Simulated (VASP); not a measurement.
# 2H-WSe₂ monolayer: electron bands

2H-WSe₂ monolayer, a = 3.295 Å in the plane. The bands below were calculated in VASP with the r²SCAN functional and spin–orbit coupling (a plane-wave cutoff of 350 eV and 12 × 12 × 1 k-points). Dots are the computed points. Zero is the top of the valence band.

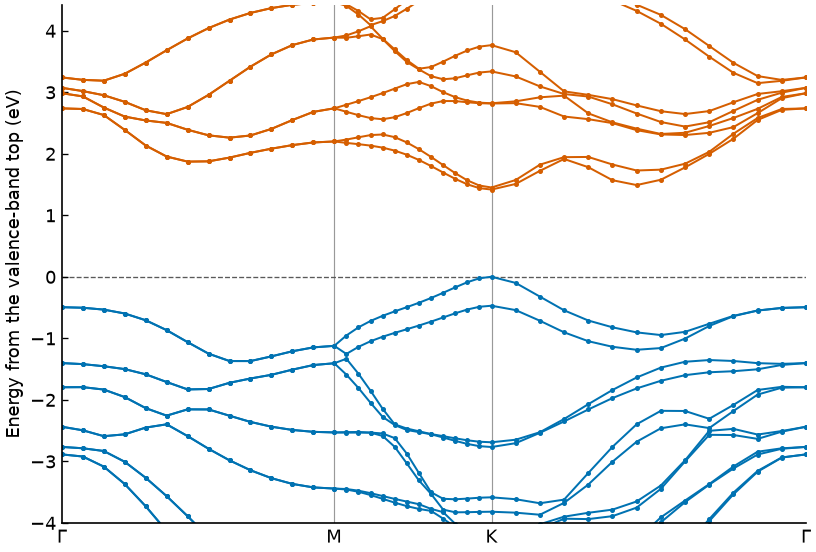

## Questions

1. Where on the path does the valence band peak?
2. Where is the bottom of the conduction band?
3. Is the gap on this path direct, and how large is it?

## Answers

1. At K.
2. At K.
3. Direct, 1.42 eV.

The run (VASP, SCF and bands, r2SCAN+rVV10, spin-orbit, WSe2, 3 atoms, k-mesh 12×12×1, cutoff 350 eV) took 9.8 min on 4 MPI ranks of AMD EPYC 9R45 (Zen 5), shared host.
